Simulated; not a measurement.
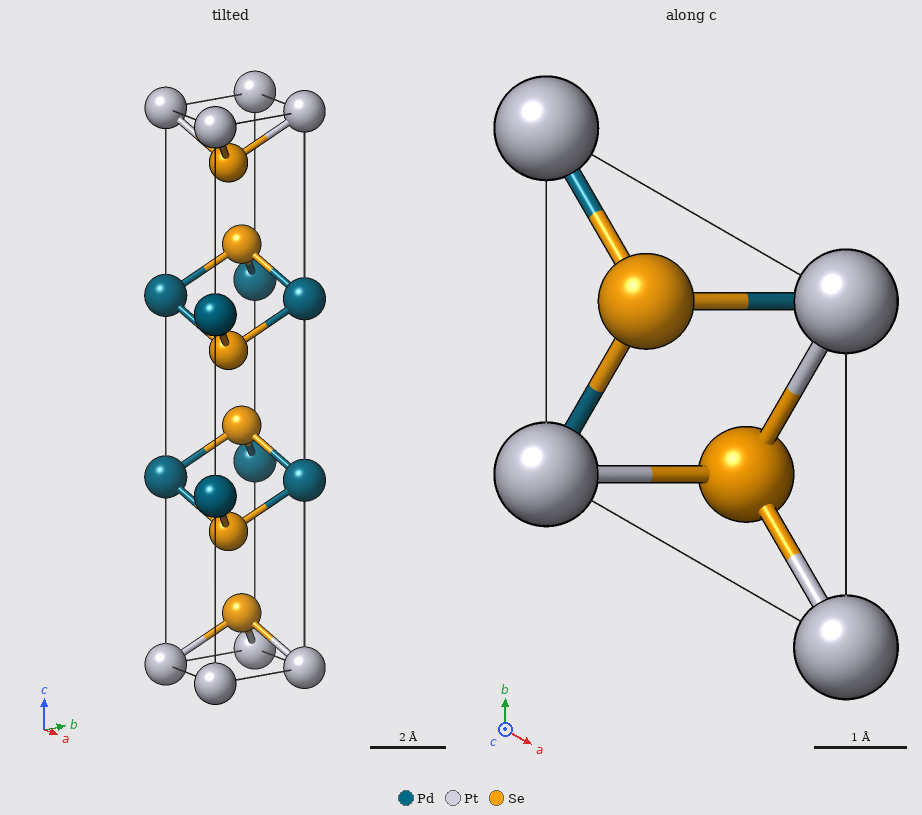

A ball-and-stick rendering, viewed slightly off an axis and along the c axis. The conventional unit cell is outlined; an atom on or near a face, edge or corner is repeated at each equivalent position. Cell: a = 3.80 Å, b = 3.80 Å, c = 15.19 Å, α = 90.00°, β = 90.00°, γ = 120.00°.

The structure was taken from a structure type filled with these elements by a generator (whether the compound takes this form wasn't checked). Earlier steps of the study, as a rule a relaxation of our own, may have changed the cell and positions, so they can lie some per cent off the listed ones. It went into a calculation with the program.

### In words:

The solid is Pd2PtSe6. The lattice is primitive hexagonal and the space group P-3m1 (No. 164). Counting shared atoms by their share gives 2 Pd, 1 Pt, 6 Se, or 9 atoms. The neighbours of Pd are six Se in a distorted octahedral arrangement at about 2.5 Å. The neighbours of Pt are six Se in a distorted octahedral arrangement at about 2.5 Å. Se takes three kinds of site: 2d with three Pt in a trigonal pyramidal arrangement at about 2.5 Å; 2d with three Pd in a trigonal pyramidal arrangement at about 2.5 Å; 2d with three Pd in a trigonal pyramidal arrangement at about 2.5 Å. The bonds build PdSe2 and PtSe2 layers parallel to (001).

Setup: unnamed code, DFT LDA, scalar-relativistic, plane waves, PAW; plane waves up to 420 eV, a 12×12×4 sampling of the Brillouin zone, Gaussian smearing of 0.1 eV, no spin polarisation.

### Classify it as metallic or gapped, with the value.

A metal: bands cross the Fermi level.

### What are the atomic charges by Bader's partition?

Pd +0.15 e; Pt +0.02 e; Se -0.09 to 0.00 e.

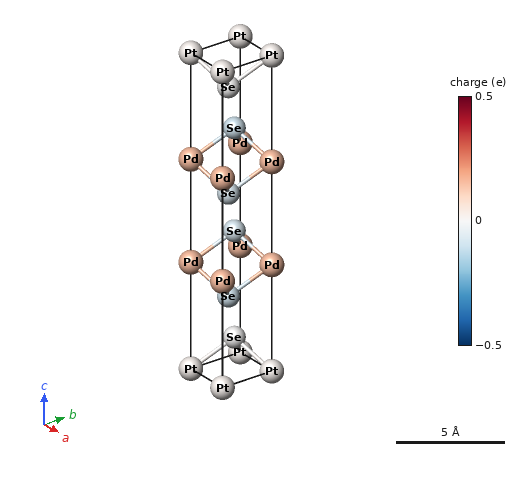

The atoms coloured by those charges. The run's cell of 9 atoms is drawn.

### Is the structure in equilibrium?

No. The largest force is 0.38 eV/Å, on Se. The pressure is -7.1 GPa, so the cell would contract.

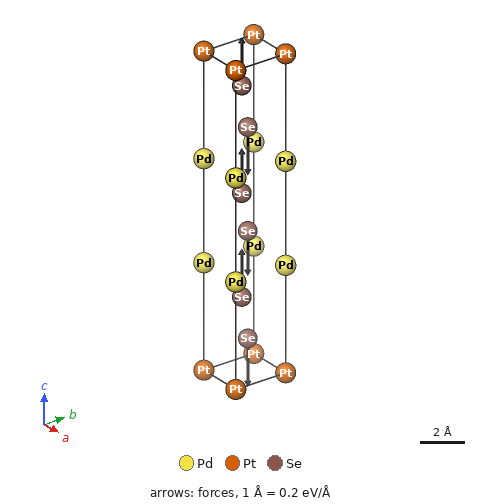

The forces as arrows. The run's cell of 9 atoms is drawn.

Timing: a run of the LDA single point behind this (9 atoms in its input) needed 81 s of wall time on 4 threads of Arm Neoverse V1, with a peak memory of 1.8 GiB. The command was `dft run input.yaml --threads 4 --pin off --max-ram 8192MiB --backend cpu --events-out ev --progress --plain --runs-dir out`. The host was shared, and the program was a development build.
